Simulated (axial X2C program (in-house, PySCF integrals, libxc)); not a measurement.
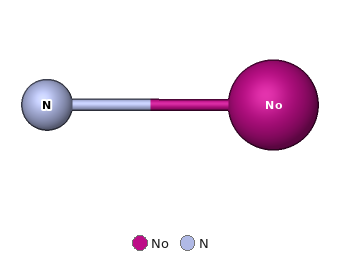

Fig. 1: The molecule at the reference distance of 2.382 Å.

Relativistic diatomic calculation, with input and output: NoN⁻

System: NoN⁻, single determinant with Ω = 1. The distance is the PBE0 minimum at charge −1.
Method: expectation values, HF and Kohn-Sham, two-component X2C with atomic mean-field Coulomb and Gaunt terms, No dyall-cv3z, N dyall-av3z (cores contracted) (axial X2C program (in-house, PySCF integrals, libxc)).

**Input**
```
{"zs": [102, 7], "q": -1, "bas": ["dyall-cv3z", "dyall-av3z"], "r0": 2.36, "levels": ["PBE0", "HF", "BP86", "TPSSh", "r2SCAN"], "nst": 2}
```

The line is the task of a batch: nuclear charges, charge, bases, the levels to run, a first guess of the distance and further settings. This report covers the levels named above. The log is that of the reference distance.

Launched within a batch (the task file carries these settings):
```bash
python <driver script> task.json out
```

**Output**
```
two-component X2C + atomic mean field  PBE0
basis functions 275  fitting functions 1259  grid points 5082
iter        total energy     max residual
   1     -36744.352856754     3.49e+01
   2     -36745.494269993     2.39e+00
   3     -36745.599588734     1.76e+00
   4     -36745.609628279     6.48e-01
   5     -36745.619006012     6.59e-01
   6     -36745.621849953     1.35e-01
   7     -36745.622043655     1.70e-01
   8     -36745.622424233     4.47e-02
   9     -36745.622444974     1.45e-02
  10     -36745.622457386     1.36e-02
  11     -36745.622459193     5.45e-03
  12     -36745.622459872     8.36e-04
  13     -36745.622459919     7.66e-04
  14     -36745.622459944     3.20e-04
  15     -36745.622459956     2.44e-04
  16     -36745.622459959     2.45e-04
  17     -36745.622459961     8.27e-05
  18     -36745.622459962     3.89e-05
  19     -36745.622459962     3.45e-05
  20     -36745.622459962     7.00e-06
converged
one-electron -49995.78315737  Coulomb 13737.80677423  exact exchange -147.64960332  xc functional -454.30747831  nuclear repulsion 158.61986927  atomic mean-field constant -44.30886445
```

**Expectation values by level of theory**

| quantity | PBE0 | HF | BP86 | TPSSh | r2SCAN |
| --- | --- | --- | --- | --- | --- |
| effective field for an electron dipole moment (GV/cm) | −17.3 | 151 | −19.9 | −12.4 | −18.5 |
| field gradient at the first nucleus (a.u.) | −11.2 | −11.7 | −10.1 | −11.0 | −10.9 |
| field gradient at the second nucleus (a.u.) | −1.56 | −1.47 | −1.50 | −1.56 | −1.54 |
| A∥/gI, first nucleus (MHz) | −123 | 113 | −172 | −84.1 | 14.5 |
| A∥/gI, second nucleus (MHz) | −102 | −41.4 | −111 | −91.6 | −63.4 |

Each column comes from one determinant with 2 or more unpaired spinors, which can mix states, in a basis with contracted cores. The levels disagree widely: the effective field runs from −19.9 to 151 GV/cm, A∥/gI at the first nucleus runs from −172 to 113 MHz and A∥/gI at the second nucleus runs from −111 to −41.4 MHz. They may not all have settled in the same state, and these values aren't reliable properties of the molecule.

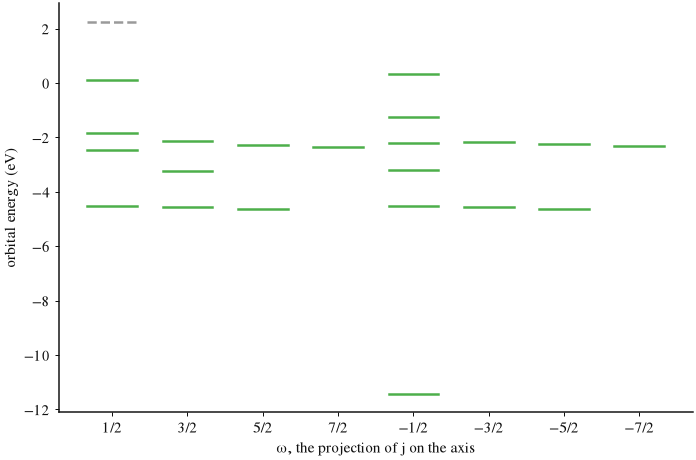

Fig. 2: Orbital energies (PBE0) near the frontier at 2.38 Å, filled (solid) and empty (dashed). The highest filled spinor (−1/2; 55 % No s, 19 % N p) lies at 0.32 eV, the lowest empty one (1/2; 76 % No p, 21 % N p) at 2.25 eV. A filled level above zero is held only by the finite basis .

**Summary**

- outcome: converged; the levels of theory disagree widely; a filled level lies above zero
- hardware: 1 thread of Arm Neoverse N1, 98 GiB of memory available, shared host
- wall time: 23 s
- peak memory: 0.58 GiB

**Remarks**

The highest filled level (PBE0, up to 0.32 eV) lies above zero. That is common for anions, where the functional's self-interaction leaves the outer electrons unbound; only the finite basis holds them, so such levels depend on it.
